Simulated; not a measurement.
# Geometry relaxation, with input and output: CH4Zn

- system: CH4Zn
- method: RKS revPBE-D4/def2-SVP

It belongs to a series of runs on one base structure; here: start relaxed. Figures and captions count atoms from 1; the log counts them from 0 in places.

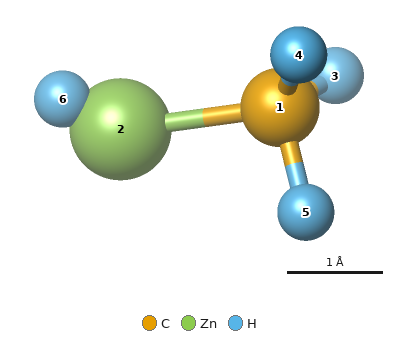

Figure 1. The input geometry (ball-and-stick view, seen at a tilt; atoms are numbered from 1 in the order of the input). Sticks mark near contacts. Bond lengths as drawn: C–H 1.03 to 1.16 Å, C–Zn 1.78 Å and H–Zn 0.70 Å.

### The input
```yaml
crystal:
  periodic: [false, false, false]
  atoms:
    - { symbol: C, position_ang: [-0.1135, -0.3553, -0.3505] }
    - { symbol: Zn, position_ang: [0.4773, 0.8446, 0.8205] }
    - { symbol: H, position_ang: [0.6265, -1.0252, -0.5843] }
    - { symbol: H, position_ang: [-1.0255, -0.859, -0.1691] }
    - { symbol: H, position_ang: [-0.3026, 0.3464, -1.2572] }
    - { symbol: H, position_ang: [0.3798, 0.9845, 1.4944] }
basis:
  gaussian: { orbitals: def2-SVP }
hamiltonian:
  xc: revpbe
  dispersion: d4
relax:
  f_tol: 0.02
  max_steps: 40
```

Launch command:
```bash
dft run input.yaml --threads 1 --pin off --max-ram 2048MiB --backend cpu --events-out ev --progress --plain --runs-dir out
```

### Output
```
The last accepted step is kept in [file] (removed where the run ends without a failure and the disk answers)
Engine: dft, aarch64-unknown-linux-gnu
Functional definition: revPBE
  parameter kappa = 1.245
  parameter beta = 0.06672455060314922
  exchange = pbe_x(kappa = kappa, mu = beta*pi^2/3)
  correlation = pbe_c(beta = beta)
748 factors; their error is unknown
mean field evaluation 1: about -49474.4149 eV, gradient 7.0e1 eV
mean field evaluation 2: about -49453.3186 eV, gradient 1.1e2 eV
mean field evaluation 4: about -49484.4211 eV, gradient 4.3e0 eV
mean field evaluation 8: about -49484.4510 eV, gradient 1.9e-1 eV
mean field evaluation 16: about -49484.4189 eV, gradient 2.8e-5 eV
mean field -49484.41892952 eV, -1818.5188539159 hartree, gradient 2.8e-5 eV, S^2 0.000000; 0 other end points of the search recorded, 0 dependent functions left out
the calculation of the forces begins
reference -49484.41898105 eV, -1818.5188558097 hartree; 20, 20 occupied and 45, 45 virtual orbitals, 748 factors
relax step   1: F+E_penalty+E_count = -49484.72194155 eV  Δ(F+E_penalty+E_count) = +0.000e0 eV  max|allowed force component| = 1.168e2 eV/Å  Δτ_max = 0.0000 Å  (25 SCF iters, accepted)
these checks for a lower state are left out or cut short: starts, cluster_reference, orbital_swaps, neighbouring_geometries, increment
748 factors; their error is unknown
mean field -49504.00493727 eV, -1819.2386264249 hartree, gradient 9.0e-6 eV, S^2 0.000000; 0 other end points of the search recorded, 0 dependent functions left out
the calculation of the forces begins
reference -49504.00499055 eV, -1819.2386283828 hartree; 20, 20 occupied and 45, 45 virtual orbitals, 748 factors
relax step   2: F+E_penalty+E_count = -49504.27345687 eV  Δ(F+E_penalty+E_count) = -1.955e1 eV  max|allowed force component| = 2.344e1 eV/Å  Δτ_max = 0.1946 Å  (31 SCF iters, accepted)
these checks for a lower state are left out or cut short: starts, cluster_reference, orbital_swaps, neighbouring_geometries, increment
748 factors; their error is unknown
mean field evaluation 32: about -49507.2028 eV, gradient 1.0e-5 eV
mean field -49507.20284489 eV, -1819.3561473622 hartree, gradient 1.0e-5 eV, S^2 0.000000; 0 other end points of the search recorded, 0 dependent functions left out
the calculation of the forces begins
reference -49507.20289641 eV, -1819.3561492557 hartree; 20, 20 occupied and 45, 45 virtual orbitals, 748 factors
relax step   3: F+E_penalty+E_count = -49507.45564945 eV  Δ(F+E_penalty+E_count) = -3.182e0 eV  max|allowed force component| = 1.184e1 eV/Å  Δτ_max = 0.1942 Å  (32 SCF iters, accepted)
these checks for a lower state are left out or cut short: starts, cluster_reference, orbital_swaps, neighbouring_geometries, increment
748 factors; their error is unknown
mean field -49508.95654577 eV, -1819.4205946810 hartree, gradient 9.9e-6 eV, S^2 0.000000; 0 other end points of the search recorded, 0 dependent functions left out
the calculation of the forces begins
reference -49508.95659636 eV, -1819.4205965401 hartree; 20, 20 occupied and 45, 45 virtual orbitals, 748 factors
relax step   4: F+E_penalty+E_count = -49509.19780490 eV  Δ(F+E_penalty+E_count) = -1.742e0 eV  max|allowed force component| = 4.528e0 eV/Å  Δτ_max = 0.1946 Å  (31 SCF iters, accepted)
these checks for a lower state are left out or cut short: starts, cluster_reference, orbital_swaps, neighbouring_geometries, increment
748 factors; their error is unknown
mean field -49509.69075910 eV, -1819.4475765231 hartree, gradient 9.6e-6 eV, S^2 0.000000; 0 other end points of the search recorded, 0 dependent functions left out
the calculation of the forces begins
reference -49509.69080959 eV, -1819.4475783786 hartree; 20, 20 occupied and 45, 45 virtual orbitals, 748 factors
relax step   5: F+E_penalty+E_count = -49509.92430731 eV  Δ(F+E_penalty+E_count) = -7.265e-1 eV  max|allowed force component| = 1.127e0 eV/Å  Δτ_max = 0.1947 Å  (26 SCF iters, accepted)
these checks for a lower state are left out or cut short: starts, cluster_reference, orbital_swaps, neighbouring_geometries, increment
748 factors; their error is unknown
mean field -49509.94708510 eV, -1819.4569963298 hartree, gradient 2.1e-5 eV, S^2 0.000000; 0 other end points of the search recorded, 0 dependent functions left out
the calculation of the forces begins
reference -49509.94713553 eV, -1819.4569981832 hartree; 20, 20 occupied and 45, 45 virtual orbitals, 748 factors
relax step   6: F+E_penalty+E_count = -49510.17516777 eV  Δ(F+E_penalty+E_count) = -2.509e-1 eV  max|allowed force component| = 3.952e-1 eV/Å  Δτ_max = 0.2000 Å  (24 SCF iters, accepted)
these checks for a lower state are left out or cut short: starts, cluster_reference, orbital_swaps, neighbouring_geometries, increment
748 factors; their error is unknown
mean field -49509.96770057 eV, -1819.4577539345 hartree, gradient 1.5e-5 eV, S^2 0.000000; 0 other end points of the search recorded, 0 dependent functions left out
the calculation of the forces begins
reference -49509.96775092 eV, -1819.4577557849 hartree; 20, 20 occupied and 45, 45 virtual orbitals, 748 factors
relax step   7: F+E_penalty+E_count = -49510.19277692 eV  Δ(F+E_penalty+E_count) = -1.761e-2 eV  max|allowed force component| = 2.354e-1 eV/Å  Δτ_max = 0.0935 Å  (25 SCF iters, accepted)
these checks for a lower state are left out or cut short: starts, cluster_reference, orbital_swaps, neighbouring_geometries, increment
748 factors; their error is unknown
mean field evaluation 64: about -49510.0052 eV, gradient 2.1e-3 eV
mean field -49509.97184480 eV, -1819.4579062323 hartree, gradient 1.1e-5 eV, S^2 0.000000; 0 other end points of the search recorded, 0 dependent functions left out
the calculation of the forces begins
reference -49509.97189515 eV, -1819.4579080826 hartree; 20, 20 occupied and 45, 45 virtual orbitals, 748 factors
relax step   8: F+E_penalty+E_count = -49510.19787000 eV  Δ(F+E_penalty+E_count) = -5.093e-3 eV  max|allowed force component| = 4.998e-3 eV/Å  Δτ_max = 0.0298 Å  (27 SCF iters, accepted)
```

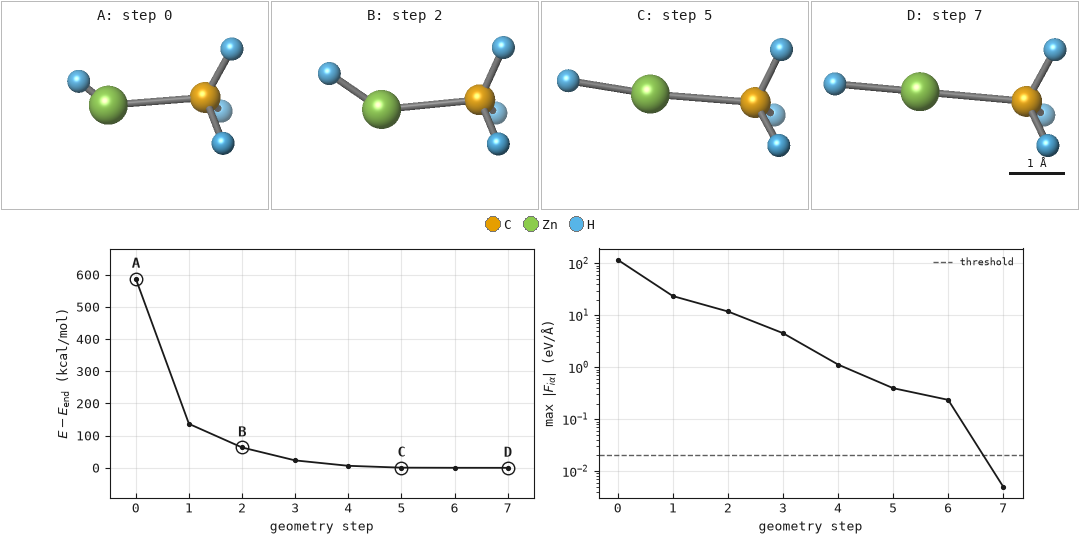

Figure 2. Frames of the relaxation (ball-and-stick view, seen at a tilt) above the curves, on which the letters mark them (the first geometry is step 0 here and step 1 in the log).

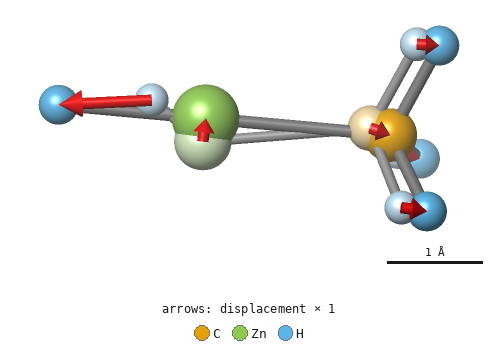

Figure 3. Start (faint) and end (solid) with the displacements as red arrows, at true length (ball-and-stick view, seen at a tilt). The two geometries are laid on each other by the best rigid fit. The atom that moves furthest after the best rigid fit is H6 (0.98 Å). By element the largest moves are H 0.98 Å, Zn 0.25 Å, C 0.22 Å. Distances before and after: Zn2–H6 0.695 → 1.559 Å, C1–Zn2 1.778 → 1.957 Å, C1–H3 1.025 → 1.111 Å, C1–H4 1.058 → 1.111 Å. Among the angles that change: C1–Zn2–H6 136.7° → 180.0°, Zn2–C1–H5 99.2° → 111.5°, Zn2–C1–H4 119.7° → 111.5°. The energy falls by 587.5 kcal/mol in 7 geometry steps. Largest force component: 120 eV/Å at the start, 0.005 eV/Å at the end. (Atoms are counted from 1 in the order of the input.)

```
748 factors; their error is unknown
mean field -49509.97184480 eV, -1819.4579062323 hartree, gradient 1.1e-5 eV, S^2 0.000000; 1 other end points of the search recorded, 0 dependent functions left out
the calculation of the forces begins
reference -49509.97189515 eV, -1819.4579080825 hartree; 20, 20 occupied and 45, 45 virtual orbitals, 748 factors
Total energy: -49510.19792035 eV, -1819.4662143553 hartree
Atom 0 at    -0.163712    -0.413504    -0.564821 Å, force    -0.000516    -0.001447    -0.002220 eV/Å
Atom 1 at     0.308293     0.699563     0.973567 Å, force     0.000599     0.000919     0.002057 eV/Å
Atom 2 at     0.639054    -1.145106    -0.800042 Å, force     0.000511     0.001249     0.002238 eV/Å
Atom 3 at    -1.094767    -0.990943    -0.378558 Å, force     0.000254     0.000623     0.001026 eV/Å
Atom 4 at    -0.330614     0.200268    -1.476090 Å, force     0.000338     0.001711     0.001896 eV/Å
Atom 5 at     0.683745     1.585721     2.199745 Å, force    -0.001186    -0.003055    -0.004998 eV/Å
Dipole moment:    -0.019882    -0.046957    -0.065178 e Å
```

### Trajectory as extended XYZ (Å, eV, eV/Å), 8 frames, from step=1 to step=8
```
6
Properties=species:S:1:pos:R:3:forces:R:3 step=1 energy=-49484.72194
C    -0.1135   -0.3553   -0.3505   -1.8592   1.2572  -4.2011
Zn    0.4773    0.8446    0.8205   16.3732 -23.1329 -112.2614
H     0.6265   -1.0252   -0.5843    2.3342  -2.4270  -1.2249
H    -1.0255   -0.8590   -0.1691   -1.6108  -0.8064   0.5121
H    -0.3026    0.3464   -1.2572    0.1382  -1.0723   0.3836
H     0.3798    0.9845    1.4944  -15.3756  26.1814 116.7917
6
Properties=species:S:1:pos:R:3:forces:R:3 step=2 energy=-49504.27346
C    -0.1247   -0.3648   -0.3877   -1.7220  -0.3069  -4.8056
Zn    0.5006    0.8218    0.6826    3.2139  -2.8641 -17.6557
H     0.6374   -1.0398   -0.5938    1.7599  -2.0568  -1.1836
H    -1.0357   -0.8638   -0.1664   -1.3881  -0.6103   0.5558
H    -0.3034    0.3411   -1.2611   -0.0829  -1.0174  -0.3544
H     0.3678    1.0414    1.6801   -1.7809   6.8555  23.4435
6
Properties=species:S:1:pos:R:3:forces:R:3 step=3 energy=-49507.45565
C    -0.1335   -0.3716   -0.4439   -0.2503  -0.1835  -2.8473
Zn    0.5050    0.8425    0.7271    0.6006  -2.5454  -8.3250
H     0.6503   -1.0881   -0.6640    0.3836  -0.7811  -0.5863
H    -1.0627   -0.8751   -0.1761   -0.4609  -0.1706   0.3224
H    -0.3181    0.2864   -1.3323   -0.1452  -0.7075  -0.4075
H     0.4010    1.1420    1.8429   -0.1279   4.3880  11.8439
6
Properties=species:S:1:pos:R:3:forces:R:3 step=4 energy=-49509.19781
C    -0.1391   -0.3837   -0.5189    0.0341  -0.3995  -1.0153
Zn    0.4758    0.8088    0.7542   -0.3117  -1.3247  -2.2345
H     0.6571   -1.1210   -0.7058   -0.0409  -0.3403  -0.4483
H    -1.0701   -0.8801   -0.1775    0.0302   0.0236  -0.0343
H    -0.3306    0.2548   -1.3905   -0.2279  -0.3235  -0.7954
H     0.4489    1.2572    1.9922    0.5161   2.3644   4.5278
6
Properties=species:S:1:pos:R:3:forces:R:3 step=5 energy=-49509.92431
C    -0.1386   -0.3962   -0.5738    0.0490  -0.1754  -0.1776
Zn    0.4240    0.7555    0.8038   -0.2398  -0.2186   0.2354
H     0.6522   -1.1467   -0.7477   -0.0800  -0.2112  -0.3744
H    -1.0633   -0.8845   -0.1970    0.0178  -0.0657  -0.2312
H    -0.3459    0.2232   -1.4559   -0.1486  -0.2211  -0.5788
H     0.5136    1.3846    2.1244    0.4016   0.8920   1.1266
6
Properties=species:S:1:pos:R:3:forces:R:3 step=6 energy=-49510.17517
C    -0.1428   -0.3934   -0.5580   -0.2127  -0.2828  -0.3952
Zn    0.3389    0.7151    0.9393   -0.0609  -0.0667   0.0094
H     0.6328   -1.1515   -0.8020    0.0065   0.0182   0.0101
H    -1.0797   -0.9524   -0.3239    0.0849   0.0321  -0.0341
H    -0.3409    0.1859   -1.4874    0.0303  -0.0060   0.0480
H     0.6337    1.5323    2.1858    0.1519   0.3052   0.3618
6
Properties=species:S:1:pos:R:3:forces:R:3 step=7 energy=-49510.19278
C    -0.1641   -0.4182   -0.5737    0.0385   0.1018   0.1237
Zn    0.3134    0.7041    0.9725    0.0190   0.0626   0.1089
H     0.6367   -1.1511   -0.8078    0.0147  -0.0083   0.0028
H    -1.0953   -0.9912   -0.3788   -0.0130  -0.0107   0.0052
H    -0.3341    0.1936   -1.4849    0.0020   0.0135  -0.0053
H     0.6853    1.5988    2.2265   -0.0612  -0.1589  -0.2354
6
Properties=species:S:1:pos:R:3:forces:R:3 step=8 energy=-49510.19787
C    -0.1637   -0.4135   -0.5648   -0.0005  -0.0014  -0.0022
Zn    0.3083    0.6996    0.9736    0.0006   0.0009   0.0021
H     0.6391   -1.1451   -0.8000    0.0005   0.0012   0.0022
H    -1.0948   -0.9909   -0.3786    0.0003   0.0006   0.0010
H    -0.3306    0.2003   -1.4761    0.0003   0.0017   0.0019
H     0.6837    1.5857    2.1997   -0.0012  -0.0031  -0.0050
```

### Key numbers

- outcome: converged
- total energy: −49510.1979 eV
- mean-field energy: −49509.9719 eV
- largest force (length of the vector) at the end: 0.006 eV/Å
- hardware: 1 thread of Arm Neoverse V2, 24 GiB of memory available, shared host
- wall time: 12 s
- peak memory: 0.11 GiB
